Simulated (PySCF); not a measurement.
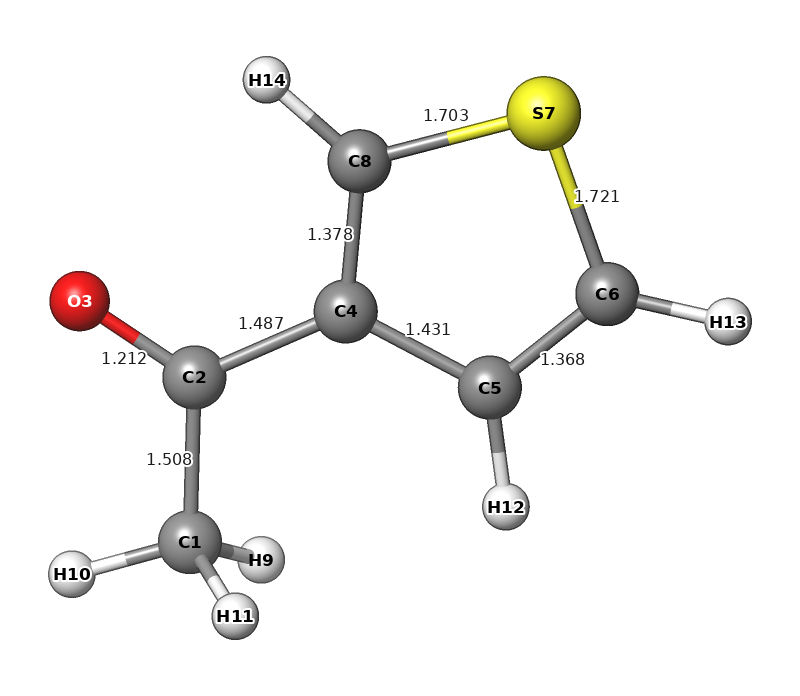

Bond lengths are marked in Å; every bond is drawn as one stick. The geometry was computed by an optimisation with PBE0-D3(BJ)/def2-SVP. No frequency run is at hand to confirm it as a minimum.

Question: Assign a bond order to each marked bond.

Answer: C1–C2 single; C2–O3 double; C2–C4 single; C4–C5 aromatic; C4–C8 aromatic; C5–C6 aromatic; C6–S7 aromatic; S7–C8 aromatic.

Question: Give the structure as SMILES.

Answer: CC(=O)c1ccsc1

Cost: the PBE0-D3(BJ)/def2-SVP geometry optimisation behind this (14 atoms in its input) took 53 s (wall time) on one thread (processor not recorded).
